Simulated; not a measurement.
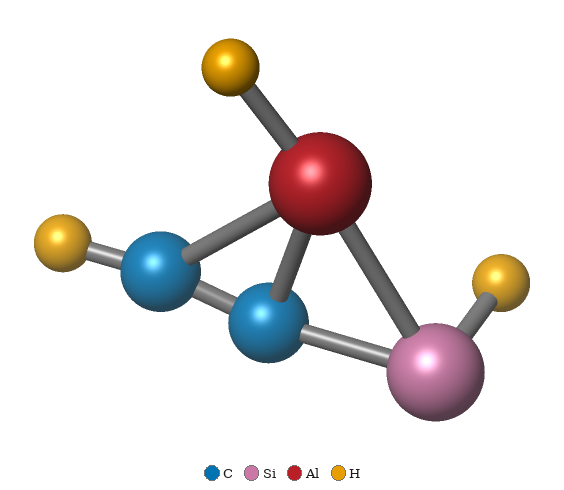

The geometry was computed by an optimisation with PBE0-D4/def2-TZVP. No frequency run is at hand to confirm it as a minimum. Level of theory: RHF-CCSD(T), frozen core/def2-TZVPP.

What does the calculation give?

The species is C₂H₃AlSi.
- T1 diagnostic: 0.018

Run time: the CCSD(T)/def2-TZVPP run behind this (7 atoms in its input) took 33 s on 2 threads of Arm Neoverse V1. The host was shared with other jobs. The program was a development build.
